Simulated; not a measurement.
# Ge2Sb: what a guessed cell relaxes into, part 3 of 3

Where does this trial cell of Ge2Sb go when cell and atoms are let free?

DFT PBE, scalar-relativistic, plane waves, PAW. Earlier steps stand in the parts before.

## 4. Coarse relaxation, continued

The end of the coarse run is made exact in the group found at a tolerance of 0.06 Å and reduced to its primitive cell.

Contents of input.yaml:

```yaml
crystal:
  lattice:
    - [4.8185737658, 0.0, 0.0]
    - [-2.4092868829, 4.1730072912, 0.0]
    - [0.0, 0.0, 3.3031143702]
  atoms:
    - { symbol: Ge, position: [0.3333333333, 0.6666666667, 0.5] }
    - { symbol: Ge, position: [0.6666666667, 0.3333333333, 0.5] }
    - { symbol: Sb, position: [0.0, 0.0, 0.0] }
basis:
  ecutwfc: 420
kpoints:
  mp_grid: { grid: [6, 6, 6] }
hamiltonian:
  xc: pbe
scf:
  occupations: { method: gaussian, width: 0.1 }
  lower_state_search: "off"
output:
  forces: true
  stress: true
  eigenvalues: true
relax:
  adjacent_minimum: "off"
  f_tol: 0.04
  max_steps: 70
  cell: { stress_tol: 0.4 }
```

Started as:

```sh
$ dft run input.yaml --threads 1 --pin off --max-ram 2560MiB --backend cpu --events-out ev --progress --plain --runs-dir out
```

What it wrote, shortened:

```text
[...]
relax step   4: F+E_penalty+E_count = -15073.48088959 eV  Δ(F+E_penalty+E_count) = +2.252e-5 eV  max|allowed force component| = 1.002e-16 eV/Å  Δτ_max = 0.0000 Å  P = -0.062 GPa  Ω = 66.273 Å³  stress off target by 1.04e-1 GPa  SCF on the basis re-selected at this cell (its energy is not [...]
SCF converged after 4 iterations
Free energy (F): -15073.480890 eV
[...]
E sigma→0 (E₀):  -15073.478603 eV
[...]
  cell:  # Å, volume = 66.2731 Å³
    - [4.857504385254157, 0.0, 0.0]
    - [-2.4287521926270785, 4.206722196624413, 0.0]
    - [0.0, 0.0, 3.2432474133628872]
  atoms:
    - { symbol: Ge, position: [0.33333333333333326, 0.6666666666666665, 0.5] }
    - { symbol: Ge, position: [0.6666666666666665, 0.33333333333333326, 0.5] }
    - { symbol: Sb, position: [1.4414266559620053e-36, -2.820405300320761e-35, 0.0] }
```

Wall time 7.4 s (1 thread of Intel Xeon Platinum 8488C (Sapphire Rapids), shared host); peak memory 0.42 GiB.

## 5. Final relaxation

The end of the coarse run is made exact in the group found at a tolerance of 0.06 Å and reduced to its primitive cell.

Contents of input.yaml:

```yaml
crystal:
  lattice:
    - [4.8575043853, 0.0, 0.0]
    - [-2.4287521926, 4.2067221966, 0.0]
    - [0.0, 0.0, 3.2432474134]
  atoms:
    - { symbol: Ge, position: [0.3333333333, 0.6666666667, 0.5] }
    - { symbol: Ge, position: [0.6666666667, 0.3333333333, 0.5] }
    - { symbol: Sb, position: [0.0, 0.0, 0.0] }
basis:
  ecutwfc: 420
kpoints:
  mp_grid: { grid: [12, 12, 14] }
hamiltonian:
  xc: pbe
scf:
  occupations: { method: gaussian, width: 0.1 }
output:
  forces: true
  stress: true
  eigenvalues: true
relax:
  adjacent_minimum: "off"
  f_tol: 0.01
  max_steps: 80
  cell: { stress_tol: 0.05 }
```

Started as:

```sh
$ dft run input.yaml --threads 1 --pin off --max-ram 2560MiB --backend cpu --events-out ev --progress --plain --runs-dir out
```

What it wrote:

```text
Warning: RAYON_NUM_THREADS=1 ignored (pool sized by the plan → 1); use --threads N
Engine: dft, x86_64-unknown-linux-gnu
Pseudopotentials: kind: paw
Pseudopotential: Ge, paw, valence charge 14, recommended cutoff 420 eV (normal), Ge.paw
Pseudopotential: Sb, paw, valence charge 15, recommended cutoff 420 eV (normal), Sb.paw
Functional definition: PBE
  parameter kappa = 0.804
  parameter beta = 0.06672455060314922
  exchange = pbe_x(kappa = kappa, mu = beta*pi^2/3)
  correlation = pbe_c(beta = beta)
Crystal: 3 atoms, lattice volume = 66.273 Å³
Basis set: ecut = 420 eV, 1289 PW (Γ), exchange–correlation on 72×72×48 points (8 copies of the dense FFT grid, shifted against one another)
Bands: 26, of which v1, the nominal top of the filled ones, is band 22 counted from 1 (21 counted from 0)
Symmetry: 24 space group operations
Space group: P6/mmm (ITA 191), of the structure as read, at distance tolerance 4.0e-5 Å
k-points: 152 of 2016
Non-local potential: Ge, projectors of the file, l = 0: 2, l = 1: 2, l = 2: 3, l = 3: 1
Non-local potential: Sb, projectors of the file, l = 0: 2, l = 1: 2, l = 2: 2, l = 3: 2
PAW form: soft (Blöchl's): semilocal exchange-correlation on the pseudo side does not see the compensation charge
PAW one-centre angular grid: Ge, 590 points (default); XC on 64 Gauss nodes
PAW one-centre angular grid: Sb, 590 points (default); XC on 64 Gauss nodes
Initial density: superposition of atomic densities (neutral atoms: chi_scale 0, normalization atom), corrected by the library's trained network
Initial wavefunctions: pseudopotential atomic-orbital guess
Functional: x = pbe(κ = 0.804, μ = 0.2195149727645171), c = pbe(β = 0.06672455060314922)
SCF iter   1: F=—  HF=-15073.424269 eV  |F-HF|=—  |Δ(HF+E_count)|=         —  Δρ=2.25e-3  dr2=6.28e-3  ethr=1.77e-3  ⟨swp⟩=5.8  Hψ=16415  notcnv=0
preconditioner: auto → Kerker (q_TF=auto, 2.539 Å⁻¹)  [metal: Δε(μ)=0.019 eV  Ē_g=22.591 eV  σ=0.100 eV  W_gap=0.10  n_scr=20 (ndim 8)  ℏωp=29.9 eV  f_vac=0.000  D(μ)=2.16/eV (n_scr^D=8)]
SCF iter   2: F=—  HF=-15073.422190 eV  |F-HF|=—  |Δ(HF+E_count)|=   2.08e-3  Δρ=1.26e-3  dr2=2.12e-3  ethr=1.46e-5  ⟨swp⟩=2.0  Hψ=6560  notcnv=0
SCF iter   3: F=—  HF=-15073.421890 eV  |F-HF|=—  |Δ(HF+E_count)|=   3.01e-4  Δρ=4.31e-4  dr2=1.12e-4  ethr=4.92e-6  ⟨swp⟩=2.4  Hψ=5685  notcnv=0
SCF iter   4: F=—  HF=-15073.421821 eV  |F-HF|=—  |Δ(HF+E_count)|=   6.83e-5  Δρ=1.56e-4  dr2=1.54e-5  ethr=2.61e-7  ⟨swp⟩=2.0  Hψ=7145  notcnv=0
SCF iter   5: F=—  HF=-15073.421823 eV  |F-HF|=—  |Δ(HF+E_count)|=   1.71e-6  Δρ=7.39e-5  dr2=4.36e-6  ethr=3.58e-8  ⟨swp⟩=2.0  Hψ=7029  notcnv=0
SCF iter   6: F=—  HF=-15073.421823 eV  |F-HF|=—  |Δ(HF+E_count)|=   5.58e-7  Δρ=3.16e-5  dr2=4.00e-7  ethr=1.01e-8  ⟨swp⟩=2.0  Hψ=7184  notcnv=0
SCF iter   7: F=-15073.421822 eV  HF=-15073.421822 eV  |F-HF|=1.81e-8  |Δ(HF+E_count)|=   2.97e-7  Δρ=7.90e-6  dr2=3.04e-8  ethr=2.33e-10  ⟨swp⟩=6.2  Hψ=16685  notcnv=0
SCF 1 converged in 7 iterations: F = -15073.421822 eV  dr2 = 3.04e-8
relax step   1: F+E_penalty+E_count = -15073.42182224 eV  Δ(F+E_penalty+E_count) = +0.000e0 eV  max|allowed force component| = 5.243e-17 eV/Å  Δτ_max = 0.0000 Å  P = +0.201 GPa  Ω = 66.273 Å³  (7 SCF iters, dr2 threshold 1.00e-7 eV, accepted)
Crystal: 3 atoms, lattice volume = 66.520 Å³
Initial density: handed on by an earlier stage of this run
Initial wavefunctions: those handed on with the density
iter 1 solved again at ethr=4.05e-8 eV; its pass at ethr=3.10e-3 eV (dr2=1.74e-5 eV) is discarded
SCF iter   1: F=—  HF=-15073.422197 eV  |F-HF|=—  |Δ(HF+E_count)|=         —  Δρ=1.56e-4  dr2=2.45e-5  ethr=4.05e-8  ⟨swp⟩=3.0  Hψ=22642  notcnv=0
preconditioner: auto → Kerker (q_TF=auto, 2.537 Å⁻¹)  [metal: Δε(μ)=0.022 eV  Ē_g=22.592 eV  σ=0.100 eV  W_gap=0.13  n_scr=20 (ndim 8)  ℏωp=29.9 eV  f_vac=0.000  D(μ)=2.28/eV (n_scr^D=20)]
SCF iter   2: F=—  HF=-15073.422198 eV  |F-HF|=—  |Δ(HF+E_count)|=   7.91e-7  Δρ=1.01e-4  dr2=1.03e-5  ethr=4.05e-8  ⟨swp⟩=1.0  Hψ=3958  notcnv=0
SCF iter   3: F=-15073.422196 eV  HF=-15073.422196 eV  |F-HF|=1.05e-8  |Δ(HF+E_count)|=   2.39e-6  Δρ=1.20e-5  dr2=1.11e-7  ethr=5.77e-10  ⟨swp⟩=4.5  Hψ=16566  notcnv=0
SCF 2 converged in 3 iterations: F = -15073.422196 eV  dr2 = 1.11e-7
relax step   2: F+E_penalty+E_count = -15073.42219567 eV  Δ(F+E_penalty+E_count) = -3.734e-4 eV  max|allowed force component| = 6.014e-17 eV/Å  Δτ_max = 0.0000 Å  P = -0.024 GPa  Ω = 66.520 Å³  energy of the carried Pulay correction = -5.244e-5 eV  (3 SCF iters, dr2 threshold 2.48e-7 eV, accepted)
Crystal: 3 atoms, lattice volume = 66.533 Å³
Basis set: ecut = 420 eV, 1301 PW (Γ), exchange–correlation on 72×72×48 points (8 copies of the dense FFT grid, shifted against one another)
iter 1 solved again at ethr=1.16e-7 eV; its pass at ethr=3.10e-3 eV (dr2=4.97e-5 eV) is discarded
SCF iter   1: F=—  HF=-15073.422709 eV  |F-HF|=—  |Δ(HF+E_count)|=         —  Δρ=2.17e-4  dr2=4.60e-5  ethr=1.16e-7  ⟨swp⟩=3.0  Hψ=20709  notcnv=0
preconditioner: auto → Kerker (q_TF=auto, 2.537 Å⁻¹)  [metal: Δε(μ)=0.003 eV  Ē_g=22.589 eV  σ=0.100 eV  W_gap=0.02  n_scr=20 (ndim 8)  ℏωp=29.9 eV  f_vac=0.000  D(μ)=2.50/eV (n_scr^D=26)]
SCF iter   2: F=—  HF=-15073.422703 eV  |F-HF|=—  |Δ(HF+E_count)|=   5.66e-6  Δρ=1.45e-4  dr2=2.10e-5  ethr=1.07e-7  ⟨swp⟩=1.0  Hψ=3952  notcnv=0
SCF iter   3: F=—  HF=-15073.422698 eV  |F-HF|=—  |Δ(HF+E_count)|=   5.32e-6  Δρ=2.59e-5  dr2=3.50e-7  ethr=4.89e-8  ⟨swp⟩=2.0  Hψ=4870  notcnv=0
SCF iter   4: F=—  HF=-15073.422698 eV  |F-HF|=—  |Δ(HF+E_count)|=   2.55e-7  Δρ=1.24e-5  dr2=1.02e-7  ethr=2.11e-10  ⟨swp⟩=5.8  Hψ=17144  notcnv=0
SCF iter   5: F=-15073.422698 eV  HF=-15073.422698 eV  |F-HF|=2.23e-9  |Δ(HF+E_count)|=   2.00e-8  Δρ=3.92e-6  dr2=8.72e-9  ethr=2.11e-10  ⟨swp⟩=4.4  Hψ=12552  notcnv=0
SCF 3 converged in 5 iterations: F = -15073.422698 eV  dr2 = 8.72e-9
relax step   3: F+E_penalty+E_count = -15073.42269781 eV  Δ(F+E_penalty+E_count) = -5.021e-4 eV  max|allowed force component| = 1.480e-16 eV/Å  Δτ_max = 0.0000 Å  P = -0.031 GPa  Ω = 66.533 Å³  energy of the carried Pulay correction = -5.420e-5 eV  (5 SCF iters, dr2 threshold 9.09e-8 eV, accepted)
[... 11 lines left out ...]
relax step   4: F+E_penalty+E_count = -15073.42680571 eV  Δ(F+E_penalty+E_count) = -4.108e-3 eV  max|allowed force component| = 4.009e-17 eV/Å  Δτ_max = 0.0000 Å  P = +0.002 GPa  Ω = 66.484 Å³  energy of the carried Pulay correction = -3.518e-5 eV  (6 SCF iters, dr2 threshold 1.13e-7 eV, accepted)
[... 11 lines left out ...]
relax step   5: F+E_penalty+E_count = -15073.42454692 eV  Δ(F+E_penalty+E_count) = +2.259e-3 eV  max|allowed force component| = 1.156e-17 eV/Å  Δτ_max = 0.0000 Å  P = +0.046 GPa  Ω = 66.524 Å³  energy of the carried Pulay correction = -4.714e-5 eV  (6 SCF iters, dr2 threshold 3.52e-8 eV, rejected (line search))
[... 13 lines left out ...]
relax step   6: F+E_penalty+E_count = -15073.42649425 eV  Δ(F+E_penalty+E_count) = +3.115e-4 eV  max|allowed force component| = 2.159e-17 eV/Å  Δτ_max = 0.0000 Å  P = -0.031 GPa  Ω = 66.525 Å³  energy of the carried Pulay correction = -4.521e-5 eV  (8 SCF iters, rejected (line search))
[... 13 lines left out ...]
relax step   7: F+E_penalty+E_count = -15073.42684772 eV  Δ(F+E_penalty+E_count) = -4.201e-5 eV  max|allowed force component| = 7.016e-17 eV/Å  Δτ_max = 0.0000 Å  P = +0.130 GPa  Ω = 66.346 Å³  energy of the carried Pulay correction = -5.971e-6 eV  (8 SCF iters, accepted)
[... 7 lines left out ...]
relax step   8: F+E_penalty+E_count = -15073.42688184 eV  Δ(F+E_penalty+E_count) = -3.412e-5 eV  max|allowed force component| = 1.311e-17 eV/Å  Δτ_max = 0.0000 Å  P = +0.007 GPa  Ω = 66.478 Å³  energy of the carried Pulay correction = -3.423e-5 eV  (3 SCF iters, dr2 threshold 6.54e-8 eV, accepted)
Initial wavefunctions: pseudopotential atomic-orbital guess (no wavefunctions were taken with the density)
iter 1 solved again at ethr=1.54e-7 eV; its pass at ethr=3.10e-3 eV (dr2=6.61e-5 eV) is discarded
SCF iter   1: F=—  HF=-15073.422404 eV  |F-HF|=—  |Δ(HF+E_count)|=         —  Δρ=1.22e-3  dr2=2.13e-5  ethr=1.54e-7  ⟨swp⟩=2.8  Hψ=25359  notcnv=0
preconditioner: auto → Kerker (q_TF=auto, 2.537 Å⁻¹)  [metal: Δε(μ)=0.021 eV  Ē_g=22.600 eV  σ=0.100 eV  W_gap=0.12  n_scr=26 (ndim 8)  ℏωp=29.9 eV  f_vac=0.000  D(μ)=2.07/eV (n_scr^D=8)]
SCF iter   2: F=—  HF=-15073.425818 eV  |F-HF|=—  |Δ(HF+E_count)|=   3.41e-3  Δρ=6.20e-4  dr2=5.45e-6  ethr=4.94e-8  ⟨swp⟩=2.0  Hψ=4452  notcnv=0
SCF iter   3: F=—  HF=-15073.426976 eV  |F-HF|=—  |Δ(HF+E_count)|=   1.16e-3  Δρ=5.14e-6  dr2=3.34e-9  ethr=1.27e-8  ⟨swp⟩=1.7  Hψ=4162  notcnv=0
SCF iter   4: F=—  HF=-15073.426976 eV  |F-HF|=—  |Δ(HF+E_count)|=   2.56e-8  Δρ=1.65e-6  dr2=1.75e-9  ethr=7.77e-12  ⟨swp⟩=2.1  Hψ=7273  notcnv=0
SCF iter   5: F=—  HF=-15073.426976 eV  |F-HF|=—  |Δ(HF+E_count)|=  6.26e-10  Δρ=7.16e-7  dr2=4.05e-10  ethr=4.07e-12  ⟨swp⟩=2.0  Hψ=6238  notcnv=0
SCF iter   6: F=—  HF=-15073.426976 eV  |F-HF|=—  |Δ(HF+E_count)|=  1.27e-11  Δρ=2.01e-7  dr2=3.04e-11  ethr=1.00e-12  ⟨swp⟩=2.4  Hψ=7207  notcnv=0
SCF iter   7: F=-15073.426976 eV  HF=-15073.426976 eV  |F-HF|=0.00e0  |Δ(HF+E_count)|=  1.82e-12  Δρ=5.86e-8  dr2=1.46e-12  ethr=1.00e-12  ⟨swp⟩=5.5  Hψ=15680  notcnv=0
SCF 9 converged in 7 iterations: F = -15073.426976 eV  dr2 = 1.46e-12
relax step   9: F+E_penalty+E_count = -15073.42697598 eV  Δ(F+E_penalty+E_count) = -9.414e-5 eV  max|allowed force component| = 1.619e-17 eV/Å  Δτ_max = 0.0000 Å  P = +0.010 GPa  Ω = 66.478 Å³  stress off target by 1.20e-2 GPa  SCF on the basis re-selected at this cell (its energy is not comparable with the rows above)  (7 SCF iters)
basis re-selected at this cell: Δ(F+E_penalty+E_count) = -9.414e-5 eV, ΔP = +0.003 GPa vs the last step (what re-selecting the basis moved, of the pressure what is left beyond the Pulay correction that the steps carried, after the strain that the cell walked since its last selection, with what the two solves' SCF thresholds leave and, on support functions, any second-order correction that the steps lacked; it is no measure of the basis error at this ecutwfc). This SCF's stress stands 1.20e-2 GPa from its target on what of the cell is left free (relax.cell.stress_tol is 5.00e-2 GPa) and its largest allowed force component is 1.62e-17 eV/Å (relax.f_tol is 1.00e-2 eV/Å): within both
SCF converged after 7 iterations
Free energy (F): -15073.426976 eV
Harris-Foulkes:  -15073.426976 eV  (|F-HF|=0.00e0)
Internal energy: -15073.416650 eV  (E = F + TS)
E sigma→0 (E₀):  -15073.421813 eV
Entropy (-TS):   -0.010326 eV (-3.442 meV/atom)
Fermi energy:    10.868155 eV
--- Per-component energies (eV) ---
  E_band       = -385.830717
  E_kinetic    = 425.910274
  E_local      = -5797.566236  (includes V_loc(G=0)·N_el)
  E_nonlocal   = 1190.934593
  E_hartree    = 2561.793269
  E_xc         = -289.251113
  E_vxc        = -224.703228  (∫ρ·V_xc dr)
  E_paw        = -8606.226566  (= ΣΔE_a)
  E_vpaw       = -1103.993219  (= ΣTr[D̂ρ^β])
  E_aug_tail   = 0.000539  (compensation charges beyond the density's cutoff)
  E_ewald      = -4559.011409
  E_smearing   = -0.010326  (= −TS)
  E_closure    = -0.000000  (closes the sum)
  Σ components = -15073.426976   (vs F -15073.426976, Δ=0.00e0)
--- Forces (eV/Å), atoms counted from 1 ---
  atom   1  Ge    -0.00000000     0.00000000    -0.00000000
  atom   2  Ge     0.00000000    -0.00000000     0.00000000
  atom   3  Sb     0.00000000     0.00000000     0.00000000
  max |Σ_I F_I| component: 1.04e-17 eV/Å
--- Stress (GPa, compression-positive) ---
        0.011997       0.000000       0.000000
        0.000000       0.011997       0.000000
        0.000000       0.000000       0.005597
  P = ⅓ Tr σ = 0.0099 GPa (0.099 kbar)
--- Band table (eV; the first three rows and the last of 152) ---
  k-point 0: bands = ["-18.4794", "-18.3634", "-18.3634", "-18.3489", "-18.3489", "-13.8355", "-13.7925", "-13.7925", "-13.7863", "-13.7723", "-13.7723", "-13.7568", "-13.7568", "-13.7467", "-13.7467", "-1.9766", "3.6714", "4.6276", "7.4228", "7.4228", "7.9797", "7.9797", "13.4307", "17.3492", "18.3546", "18.3938"]
  k-point 1: bands = ["-18.4706", "-18.3631", "-18.3631", "-18.3517", "-18.3517", "-13.8323", "-13.7924", "-13.7924", "-13.7828", "-13.7736", "-13.7736", "-13.7567", "-13.7567", "-13.7477", "-13.7477", "-1.8957", "3.7245", "4.6993", "7.5089", "7.5089", "8.0480", "8.0480", "12.4926", "17.6744", "17.7061", "18.3927"]
  k-point 2: bands = ["-18.4457", "-18.3623", "-18.3623", "-18.3597", "-18.3597", "-13.8231", "-13.7921", "-13.7921", "-13.7771", "-13.7771", "-13.7729", "-13.7564", "-13.7564", "-13.7504", "-13.7504", "-1.6531", "3.8715", "4.9129", "7.7660", "7.7660", "8.2497", "8.2497", "10.8475", "16.1441", "16.3104", "17.8058"]
  k-point 151: bands = ["-18.4064", "-18.4064", "-18.3570", "-18.3570", "-18.2987", "-13.8219", "-13.8039", "-13.7885", "-13.7885", "-13.7835", "-13.7835", "-13.7635", "-13.7245", "-13.7245", "-13.7207", "3.1312", "3.7113", "3.7113", "5.3380", "6.9438", "6.9438", "11.7321", "12.9256", "12.9256", "13.1786", "13.1786"]
--- Relaxed structure (8 steps of the walk, 6 accepted, 1 SCFs on fresh bases) ---
  F+E_penalty+E_count = -15073.42697598 eV   max|allowed force component| = 1.619e-17 eV/Å   (the final SCF, on the basis selected at the relaxed cell)
  cell:  # Å, volume = 66.4776 Å³
    - [4.998995378974137, -2.9708237852665075e-11, 0.0]
    - [-2.4994976894613403, 4.329256991607474, 0.0]
    - [0.0, 0.0, 3.0717047654300895]
  atoms:
    - { symbol: Ge, position: [0.3333333333333334, 0.6666666666666667, 0.5000000000000001] }
    - { symbol: Ge, position: [0.6666666666666666, 0.33333333333333337, 0.5000000000000001] }
    - { symbol: Sb, position: [2.0800634265489722e-34, 2.8550288238784236e-34, 0.0] }
```

It took 82 s on 1 thread of Intel Xeon Platinum 8488C (Sapphire Rapids), shared host; peak memory 0.56 GiB.

Relaxation path:

```csv
step,energy from step 1 (eV/cell),largest force component (eV/Å),pressure (GPa),volume (Å³)
1,0.0000,0.0000,0.20,66.27
2,-0.0004,0.0000,-0.02,66.52
3,-0.0009,0.0000,-0.03,66.53
4,-0.0050,0.0000,0.00,66.48
5,-0.0027,0.0000,0.05,66.52
6,-0.0047,0.0000,-0.03,66.52
7,-0.0050,0.0000,0.13,66.35
8,-0.0051,0.0000,0.01,66.48
9,-0.0052,0.0000,0.01,66.48
```

Step 1 is the start. Step 9 repeats the geometry before it on a plane-wave basis chosen anew for that cell, so its energy need not be comparable with the rows above. Steps 5, 6 were tried and not accepted.

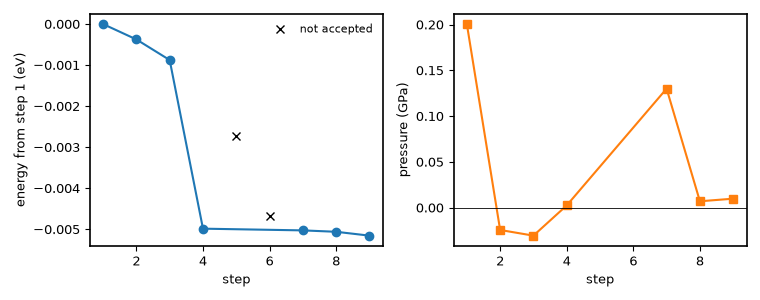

Energy and pressure along the relaxation.

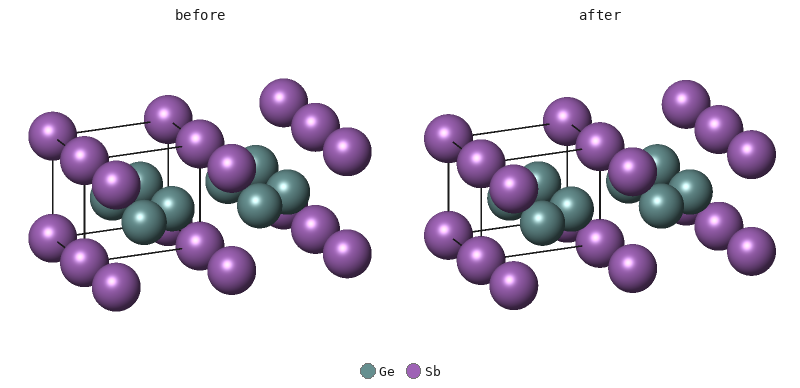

The structure before (left) and after (right) the relaxation, drawn at the same scale.

|  | before | after | change |
| --- | --- | --- | --- |
| a (Å) | 4.858 | 4.999 | +2.9 % |
| b (Å) | 4.858 | 4.999 | +2.9 % |
| c (Å) | 3.243 | 3.072 | -5.3 % |
| volume (Å³/atom) | 22.09 | 22.16 | +0.3 % |
| shortest distance (Å) | 2.804 | 2.886 | +2.9 % |
| space group (0.01 Å) | P6/mmm | P6/mmm | same |

The run keeps the 24 symmetry operations of the start, so it could not have lowered the symmetry.

## 6. What came out

This closing draws on all 3 parts. Changes of volume or cell count from the first structure of part 1.

```
                              quantity                                                                       value
symmetry at the end (tolerance 0.05 Å)                                                space group P6/mmm (No. 191)
                     conventional cell  a = 4.999 Å, b = 4.999 Å, c = 3.072 Å, α = 90.00°, β = 90.00°, γ = 120.00°
                                volume                                                               22.16 Å³/atom
              energy over the elements                                                               +0.34 eV/atom
                       gap on the mesh                                                                none (metal)
```

In words: The space group P6/mmm (No. 191) is kept, and the volume per atom grows by 16.4 % from the first guess. With a positive formation energy it can't be a ground state. No finished test with a distortion of lower symmetry is shown, so the end may be a saddle point. The runs treat Sb without spin-orbit coupling.
